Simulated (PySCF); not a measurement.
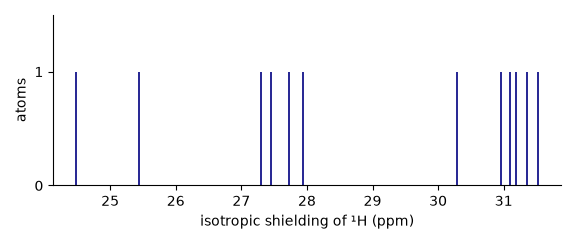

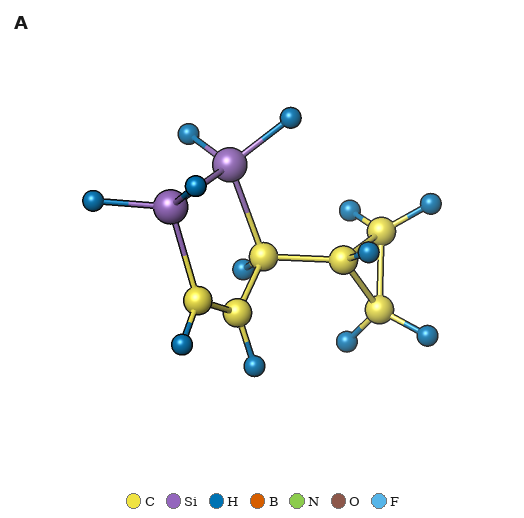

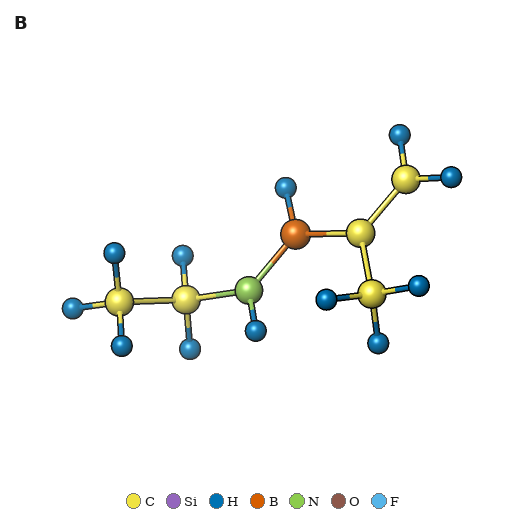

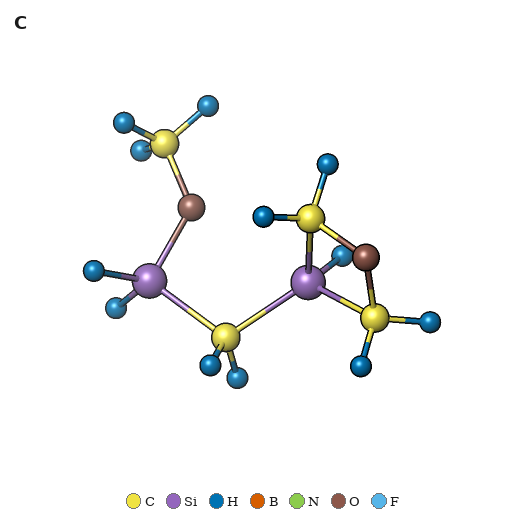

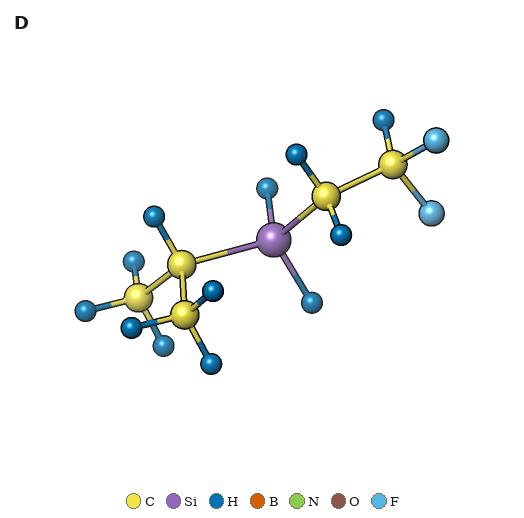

The sticks are computed shieldings of one of the molecules, for one fixed geometry (GFN2-xTB) with near-equal lines merged to their mean. Low shielding means a high chemical shift. Method: GIAO PBE0/pcSseg-1 NMR shielding, non-relativistic, gas phase (PySCF 2.14.0).

**Which molecule gives this pattern?**

A, `C1=C[C@H](C2CC2)[SiH2][SiH2]1`. Its 12 H atoms give lines at 24.48, 25.44, 27.30, 27.45, 27.72, 27.93, 30.29, 30.96, 31.10, 31.18, 31.36, 31.52 ppm.

The geometry is semi-empirical. Around B, Si such bond lengths and angles can be off by a tenth of an ångström or more and by several degrees, and values that hang on the shape move with them.

Timing: 4 timed runs behind this (PBE0/pcSseg-1 NMR shielding; inputs of 19 to 20 atoms) took 29 to 49 s of wall time each, on one thread of Arm Neoverse V1 or Arm Neoverse V2. The hosts were shared with other jobs, which can slow a run.
